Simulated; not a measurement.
**What other settings do to the phonons of BiSb (model cell, started as NiAs type)**

Wanted: the effect of changed and faulty phonon settings on BiSb (model cell, started as NiAs type).

Program: an electronic-structure code. Level of theory: DFT PBEsol, scalar-relativistic, plane waves, PAW. Results are calculated unless marked as measured.

The structure was built from a prototype and need not be the compound's stable phase.

## Step 1: Set-up

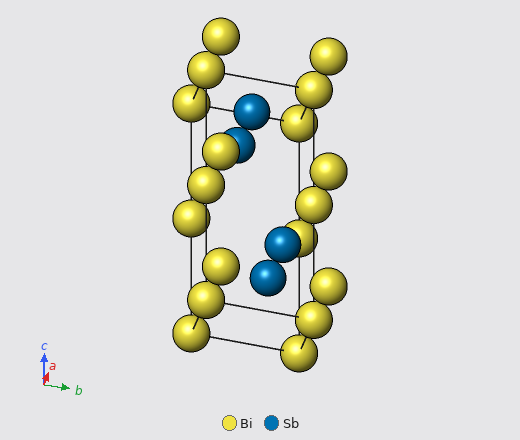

The cell as given, from a free direction (bismuth yellow, antimony blue). 2×1×1 cells are drawn. Some periodic images of atoms are drawn too.

## Step 2: Zone-centre response

The cell comes from relaxations at this level that are not shown. The zone centre comes first: it holds the modes that light can see, as far as symmetry allows. No field response is asked, since the mesh shows no gap.

input.yaml reads:

```yaml
crystal:
  lattice:
    - [4.3494389625, 0.0, 0.0]
    - [-2.1747194812, 3.7667246338, 0.0]
    - [0.0, 0.0, 7.7221516649]
  atoms:
    - { symbol: Bi, position: [0.0, 0.0, 0.0] }
    - { symbol: Bi, position: [0.0, 0.0, 0.5] }
    - { symbol: Sb, position: [0.3333333333, 0.6666666667, 0.25] }
    - { symbol: Sb, position: [0.6666666667, 0.3333333333, 0.75] }
kpoints:
  mp_grid: { grid: [10, 10, 6] }
hamiltonian:
  xc: pbesol
scf:
  occupations: { method: methfessel_paxton, width: 0.15 }
output:
  eigenvalues: true
phonons:
  method: dfpt
```

Command:

```console
$ dft run input.yaml --threads 4 --pin off --max-ram 7168MiB --backend cpu --events-out ev --progress --plain --runs-dir out
```

Numbers of over 12 decimals in the logs are rounded to 6 here.

What it wrote:

```text
Engine: dft, aarch64-unknown-linux-gnu
Pseudopotentials: kind: paw
Pseudopotential: Bi, paw, valence charge 15, recommended cutoff 420 eV (normal), Bi.paw
Pseudopotential: Sb, paw, valence charge 15, recommended cutoff 420 eV (normal), Sb.paw
Functional definition: PBEsol
  exchange = pbesol_x
  correlation = pbesol_c
Crystal: 4 atoms, lattice volume = 126.513 Å³
Basis set: ecut = 420 eV, 2467 PW (Γ), exchange–correlation on 60×60×108 points (8 copies of the dense FFT grid, shifted against one another)
Bands: 36, of which v1, the nominal top of the filled ones, is band 30 counted from 1 (29 counted from 0)
Symmetry: 24 space group operations
k-points: 172 of 600 (irreducible under 2 space group operations, time reversal used)
Non-local potential: Bi, projectors of the file, l = 0: 2, l = 1: 2, l = 2: 2, l = 3: 2
Non-local potential: Sb, projectors of the file, l = 0: 2, l = 1: 2, l = 2: 2, l = 3: 2
PAW form: soft (Blöchl's): semilocal exchange-correlation on the pseudo side does not see the compensation charge
PAW frozen core: Bi, regenerated for the run's functional, and the local potential with it (the file was generated under x = pbe(κ = 0.804, μ = 0.219515), c = pbe(β = 0.066725))
PAW frozen core: Sb, regenerated for the run's functional, and the local potential with it (the file was generated under x = pbe(κ = 0.804, μ = 0.219515), c = pbe(β = 0.066725))
PAW one-centre angular grid: Bi, 590 points (default); XC on 64 Gauss nodes
PAW one-centre angular grid: Sb, 590 points (default); XC on 64 Gauss nodes
Initial density: superposition of atomic densities (neutral atoms: chi_scale 0, normalization atom), corrected by the library's trained network
Initial wavefunctions: pseudopotential atomic-orbital guess
Functional: x = pbesol(κ = 0.804, μ = 0.123457), c = pbesol(β = 0.046)
SCF iter   1: F=—  HF=-37299.877902 eV  |F-HF|=—  |Δ(HF+E_count)|=         —  Δρ=2.18e-3  dr2=5.55e-3  ethr=1.77e-3  ⟨swp⟩=6.4  Hψ=25406  notcnv=0
preconditioner: auto → Kerker (q_TF=auto, 2.409 Å⁻¹)  [metal: Δε(μ)=0.007 eV  Ē_g=7.969 eV  σ=0.150 eV  W_gap=0.04  n_scr=34 (ndim 8)  ℏωp=14.8 eV  f_vac=0.000  D(μ)=2.26/eV (n_scr^D=10)]
SCF iter   2: F=—  HF=-37299.874180 eV  |F-HF|=—  |Δ(HF+E_count)|=   3.72e-3  S|Δr|=    0.00e0  Δρ=1.48e-3  dr2=2.29e-3  ethr=9.25e-6  ⟨swp⟩=2.2  Hψ=11252  notcnv=0
SCF iter   3: F=—  HF=-37299.874174 eV  |F-HF|=—  |Δ(HF+E_count)|=   5.82e-6  S|Δr|=    0.00e0  Δρ=7.49e-4  dr2=4.05e-4  ethr=3.82e-6  ⟨swp⟩=2.0  Hψ=11174  notcnv=0
SCF iter   4: F=—  HF=-37299.873918 eV  |F-HF|=—  |Δ(HF+E_count)|=   2.56e-4  S|Δr|=    0.00e0  Δρ=2.22e-4  dr2=3.96e-5  ethr=6.76e-7  ⟨swp⟩=2.0  Hψ=11163  notcnv=0
SCF iter   5: F=—  HF=-37299.873907 eV  |F-HF|=—  |Δ(HF+E_count)|=   1.13e-5  S|Δr|=    0.00e0  Δρ=3.76e-5  dr2=2.20e-6  ethr=6.59e-8  ⟨swp⟩=2.0  Hψ=11142  notcnv=0
SCF iter   6: F=—  HF=-37299.873903 eV  |F-HF|=—  |Δ(HF+E_count)|=   4.25e-6  S|Δr|=    0.00e0  Δρ=1.55e-5  dr2=2.56e-7  ethr=3.67e-9  ⟨swp⟩=2.0  Hψ=11000  notcnv=0
SCF iter   7: F=—  HF=-37299.873903 eV  |F-HF|=—  |Δ(HF+E_count)|=   9.48e-8  S|Δr|=    0.00e0  Δρ=3.13e-6  dr2=1.69e-8  ethr=4.26e-10  ⟨swp⟩=2.0  Hψ=11181  notcnv=0
SCF iter   8: F=—  HF=-37299.873903 eV  |F-HF|=—  |Δ(HF+E_count)|=   2.25e-9  S|Δr|=    0.00e0  Δρ=1.57e-6  dr2=3.08e-9  ethr=2.81e-11  ⟨swp⟩=2.0  Hψ=7776  notcnv=0
SCF iter   9: F=—  HF=-37299.873903 eV  |F-HF|=—  |Δ(HF+E_count)|=  4.51e-10  S|Δr|=    0.00e0  Δρ=6.98e-7  dr2=4.21e-10  ethr=5.14e-12  ⟨swp⟩=2.0  Hψ=11194  notcnv=0
SCF iter  10: F=—  HF=-37299.873903 eV  |F-HF|=—  |Δ(HF+E_count)|=  2.04e-10  S|Δr|=    0.00e0  Δρ=1.33e-7  dr2=1.67e-11  ethr=1.00e-12  ⟨swp⟩=2.0  Hψ=10383  notcnv=0
SCF iter  11: F=-37299.873903 eV  HF=-37299.873903 eV  |F-HF|=0.00e0  |Δ(HF+E_count)|=  1.46e-11  S|Δr|=    0.00e0  Δρ=1.27e-8  dr2=1.34e-13  ethr=1.00e-12  ⟨swp⟩=9.9  Hψ=32740  notcnv=0
SCF 1 converged in 11 iterations: F = -37299.873903 eV  dr2 = 1.34e-13
  greatest PAW one-centre occupation: 0.996 electrons in one spin orbital (limit 2), on the Sb atom at site 3 (counted from 0), in its partial waves of l = 2
DFPT response loops at Γ: preconditioner auto → Kerker (q_TF=auto, 2.409 Å⁻¹) (partly filled bands, converged f_vac=0.000); β = 1.00, the filter's whole step (`scf.mixing.beta` (0.50) is not read by the response loops under this deck's `scf.mixing.preconditioner`; to damp them name `kerker` or `kerker_dos`, under which they read `scf.mixing.beta`, and type it under 1.00, their step now; both keys bind the ground state too); Broyden in place of MSR1
SCF converged after 11 iterations
Stability not checked: this state was not tested for a lower state beside it, because cold or Methfessel-Paxton smearing, or corrected tetrahedra, fill the levels in a way that the test cannot read (fill_not_monotonic; see scf.lower_state_search)
Free energy (F): -37299.873903 eV
Harris-Foulkes:  -37299.873903 eV  (|F-HF|=0.00e0)
Internal energy: -37299.870236 eV  (E = F + TS)
E sigma→0 (E₀):  -37299.872986 eV
Entropy (-TS):   -0.003667 eV (-0.917 meV/atom)
Fermi energy:    10.151993 eV
--- Per-component energies (eV) ---
  E_band       = -535.523144
  E_kinetic    = 1019.954897
  E_local      = -6201.001014  (includes V_loc(G=0)·N_el)
  E_nonlocal   = 1852.626055
  E_hartree    = 2418.679708
  E_xc         = -575.992729
  E_vxc        = -482.088631  (∫ρ·V_xc dr)
  E_paw        = -30018.042050  (= ΣΔE_a)
  E_vpaw       = -1562.372925  (= ΣTr[D̂ρ^β])
  E_aug_tail   = -0.000929  (compensation charges beyond the density's cutoff)
  E_ewald      = -5796.937392
  E_core_change = 0.843218  (= ΣΔE_core)
  E_smearing   = -0.003667  (= −TS)
  E_closure    = 0.000000  (closes the sum)
  Σ components = -37299.873903   (vs F -37299.873903, Δ=0.00e0)
--- Band table (eV; the first three rows and the last of 172) ---
  k-point 0: bands = [... 26 lower, 8.6370, 10.0613, 10.0613, 10.1742, 10.5387, 10.8589, 10.8589, 12.5074, ... 2 higher]
  k-point 1: bands = [... 26 lower, 8.6971, 9.7455, 9.8603, 9.8603, 11.0320, 11.0492, 11.0492, 12.3963, ... 2 higher]
  k-point 2: bands = [... 26 lower, 8.8728, 9.2508, 9.4980, 9.4980, 11.3975, 11.3975, 11.7148, 12.1185, ... 2 higher]
  k-point 171: bands = [... 26 lower, 6.8686, 7.3625, 8.4600, 9.2579, 11.1951, 11.7909, 12.7941, 13.4779, ... 2 higher]
--- Phonons (Γ-DFPT): 4 representative perturbations + reference, on 172 of 600 k-points (Σ response iterations 12) ---
  k mesh reduced under 2 symmetry operations, with k and −k counted as one. Each operation leaves every solved perturbation unchanged. A smaller set is not used because it would not reduce the number of displacements times k-points to solve
  ASR residual: 2.570e-5 → 0.000e0 eV/Å²; symmetrization residual: 9.700e-5 eV/Å²
  ASR residual per site (eV/Å²): 2.12e-5 2.12e-5 2.57e-5 2.57e-5
  Γ frequencies (cm⁻¹): -76.92 0.00 0.00 0.00 45.60 45.60 89.34 89.34 102.06 102.06 103.89 122.65
  non-analytic LO–TO correction: not included (Born effective charges unavailable; polar crystals: no LO–TO splitting at Γ)
```

Run time: 1.8 min. Hardware: 4 threads of Arm Neoverse V2, shared host; peak memory 2.8 GiB; 7 min of CPU time.

Numbers from this step:

- volume per atom: 31.63 Å³
- gap on the k-mesh: 0 eV
- sum-rule residual before enforcement: 2.57e-5 eV/Å²
- point group: 6/mmm
- highest optical mode at the zone centre (no LO-TO term): 122.7 cm⁻¹
- lowest optical zone-centre mode: -76.92 cm⁻¹

Patterns of degenerate modes are one choice out of their space. Modes at Γ, with each element's share of the kinetic energy (negative means imaginary):

```
mode  frequency (cm⁻¹)  symmetry  Bi %  Sb %
   1             -76.9       A2u    37    63
   2               0.0  acoustic    63    37
   3               0.0  acoustic    63    37
   4               0.0  acoustic    63    37
   5              45.6       E2u   100     0
   6              45.6       E2u   100     0
   7              89.3       E1u    37    63
   8              89.3       E1u    37    63
   9             102.1       E2g     0   100
  10             102.1       E2g     0   100
  11             103.9       B2u   100     0
  12             122.7       B1g     0   100
```

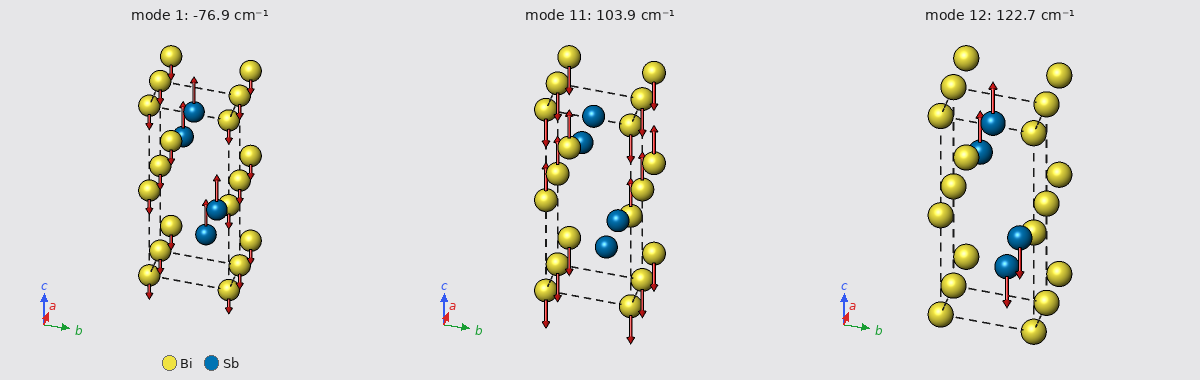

Displacement patterns of modes 1, 11 and 12 at Γ; arrows are exaggerated. 2×1×1 cells are drawn. Some periodic images of atoms are drawn too.

Before it was imposed, the acoustic sum rule was missed by 2.6e-5 eV/Å². Small misses are needed for a sound result but don't prove that mesh and cutoff are converged. The lowest optical mode is imaginary, 76.9i cm⁻¹, so the energy falls along it.

## Step 3: The dispersion

The mesh has a single point along some directions, so zone-edge points there are not solved. Linear response on a 2×2×1 q mesh gives force constants as far as a supercell of that size would.

input.yaml, as its differences from that of step 2:

```diff
@@ -20 +20,9 @@
   method: dfpt
+  qmesh: [2, 2, 1]
+  temperatures: { t_max: 1000, t_step: 50 }
+  qpath:
+    path:
+      - [[0.0, 0.0, 0.0], [0.5, 0.0, 0.0], [0.33333333, 0.33333333, 0.0], [0.0, 0.0, 0.0], [0.0, 0.0, 0.5], [0.5, 0.0, 0.5], [0.33333333, 0.33333333, 0.5], [0.0, 0.0, 0.5]]
+      - [[0.5, 0.0, 0.5], [0.5, 0.0, 0.0]]
+      - [[0.33333333, 0.33333333, 0.5], [0.33333333, 0.33333333, 0.0]]
+    npoints: 10
```

What it wrote:

```text
[...]
Crystal: 4 atoms, lattice volume = 126.513 Å³
Basis set: ecut = 420 eV, 2467 PW (Γ), exchange–correlation on 60×60×108 points (8 copies of the dense FFT grid, shifted against one another)
Bands: 36, of which v1, the nominal top of the filled ones, is band 30 counted from 1 (29 counted from 0)
Symmetry: 24 space group operations
k-points: 56 of 600
[...]
SCF iter   1: F=—  HF=-37299.878275 eV  |F-HF|=—  |Δ(HF+E_count)|=         —  Δρ=2.16e-3  dr2=5.50e-3  ethr=1.77e-3  ⟨swp⟩=6.4  Hψ=8196  notcnv=0
[...]
SCF iter  11: F=-37299.873903 eV  HF=-37299.873903 eV  |F-HF|=1.46e-11  |Δ(HF+E_count)|=  2.91e-11  S|Δr|=    0.00e0  Δρ=2.48e-8  dr2=4.43e-13  ethr=1.00e-12  ⟨swp⟩=9.6  Hψ=10506  notcnv=0
SCF 1 converged in 11 iterations: F = -37299.873903 eV  dr2 = 4.43e-13
[...]
phonons: the bands overlap, so this run is a metal and interpolates without the dipole-dipole term. If the crystal is really an insulator or semiconductor, its LO-TO splitting is missing
NSCF: frozen V_eff on 56 k-points
[...]
DFPT response loops at q = (0, 0, 0) (fractional): preconditioner auto → Kerker (q_TF=auto, 2.409 Å⁻¹) (partly filled bands, converged f_vac=0.000); β = 1.00, the filter's whole step (`scf.mixing.beta` (0.50) is not read by the response loops under this deck's `scf.mixing.preconditioner`; to damp them name `kerker` or `kerker_dos`, under which they read `scf.mixing.beta`, and type it under 1.00, their step now; both keys bind the ground state too); Broyden in place of MSR1
[...]
SCF converged after 11 iterations
[...]
Free energy (F): -37299.873903 eV
[...]
Internal energy: -37299.870236 eV  (E = F + TS)
E sigma→0 (E₀):  -37299.872986 eV
Entropy (-TS):   -0.003667 eV (-0.917 meV/atom)
Fermi energy:    10.151993 eV
[...]
--- Band table (eV; the first three rows and the last of 56) ---
  k-point 0: bands = [... 26 lower, 8.6370, 10.0613, 10.0613, 10.1742, 10.5387, 10.8589, 10.8589, 12.5074, ... 2 higher]
  k-point 1: bands = [... 26 lower, 8.6971, 9.7455, 9.8603, 9.8603, 11.0320, 11.0492, 11.0492, 12.3963, ... 2 higher]
  k-point 2: bands = [... 26 lower, 8.8728, 9.2508, 9.4980, 9.4980, 11.3975, 11.3975, 11.7148, 12.1185, ... 2 higher]
  k-point 55: bands = [... 26 lower, 7.1988, 7.1988, 9.1203, 9.1203, 9.8438, 9.8438, 13.6959, 13.6959, ... 2 higher]
--- Phonons (Γ-DFPT): 4 representative perturbations + reference (Σ response iterations 12) ---
  ASR residual: 3.929e-5 → 0.000e0 eV/Å²; symmetrization residual: 6.076e-5 eV/Å²
  ASR residual per site (eV/Å²): 2.74e-5 2.74e-5 3.93e-5 3.93e-5
[...]
--- Phonons (arbitrary-q DFPT): 2 irreducible q on the 2×2×1 mesh ---
  q = [0.0000, 0.0000, 0.0000] (star 1, of the zone-centre solve; hermiticity 2.44e-5, symmetrization 1.31e-10): -76.92 -0.00 0.00 0.00 45.60 45.60 89.34 89.34 102.06 102.06 103.89 122.65
  q = [0.0000, -0.5000, 0.0000] (star 3, 6 solved perturbations in 888 linear systems a pass and spin channel, the states on 172 of 600 k-point pairs; hermiticity 1.96e-5, symmetrization 3.16e-10): -34.77 11.60 15.50 39.01 64.00 65.06 83.14 84.41 98.79 105.45 105.98 106.19
  sum rule: each row above includes the acoustic sum rule's correction from the zone centre's row sums; it moved no ω² by more than (0.30 cm⁻¹)²
  mesh force constants: q→R imaginary residual 2.21e-17; ASR residual 3.929e-5 → 0.000e0 eV/Å²; symmetrization residual 3.997e-15 eV/Å²
  interpolated dispersion: 93 rows × 12 modes
  density of states and harmonic sums: on the 16×16×8 q-mesh, interpolated from the force constants of a 2×2×1 supercell (no non-analytic term)
  largest difference from the sums on the solved wave vectors: F 2.54e-1 eV, S 3.80e-4 and C_V 1.27e-4 eV/K
  zero-point energy: 0.051152 eV/cell   skipped modes (ω ≤ 0): 53, of them read as no rigid motion or as one in doubt: 50 (2.891e-1 modes/cell left out, lowest -76.92 cm⁻¹)   left out of the sums: 2.42e-2 of the cell's modes: C_V's classical limit lies that fraction below 3 k_B per atom; for a crystal, a wire or a layer, F and S can be off by more, and a phonons.interpolated_qmesh denser along its periods is the remedy for the sampling
```

Wall time 3.2 min (4 threads); peak memory 2.2 GiB; 13 min of CPU time.

Numbers from this step:

* sum-rule residual before enforcement: 3.93e-5 eV/Å²
* lowest mode on the q mesh (acoustic modes at Γ apart): -76.92 cm⁻¹
* highest frequency at a solved wavevector (no LO-TO term at Γ): 122.7 cm⁻¹

Frequencies (cm⁻¹) solved at each irreducible wavevector; negative means imaginary. Frequencies by wavevector, by row:

```
q in reciprocal lattice units  star  mode 1  mode 2  mode 3  mode 4  mode 10  mode 11  mode 12
                        0 0 0     1   -76.9       0       0       0    102.1    103.9    122.7
                     0 -0.5 0     3   -34.8    11.6    15.5      39    105.5      106    106.2
```

Symmetry leaves 2 wavevectors to solve. The lowest mode among them, the acoustic zeros apart, lies at Γ and is imaginary, 76.9i cm⁻¹, so the energy falls along it.

## Step 4: Test: Raman by displacements

The change under test: Raman by displacements. Against the base run the input also has a cap on SCF iterations.

input.yaml, the sections that differ from step 3:

```yaml
scf:
  occupations: { method: methfessel_paxton, width: 0.15 }
  max_iter: 100
phonons:
  method: fd
  supercell: [1, 1, 1]
  raman: true
# crystal, kpoints, hamiltonian, output: as in step 3
```

What it wrote:

```text
Error: invalid value for `phonons.raman`: set with method: fd — Raman tensors are formed of the response to a field inside a basis, which finite displacements do not solve; remove raman or use method: dfpt
```

Elapsed: 0.01 s, on 4 threads; peak memory 0.12 GiB.

The input was rejected at the start.

The program's message: “Error: invalid value for `phonons.raman`: set with method: fd — Raman tensors are formed of the response to a field inside a basis, which finite displacements do not solve; remove raman or use method: …”

The fault put into the input: Raman tensors asked of finite displacements.

[end of part 1 of 2]

[Logs are printed without paths, hosts, clocks, repeated set-up lines and the standing remarks that a program may print on its own settings, such as how far it seeks lower states.]

[Hosts, paths, dates, database ids (printed as entryN), source tags and the programs' standing remarks are cut or masked in the printed files.]
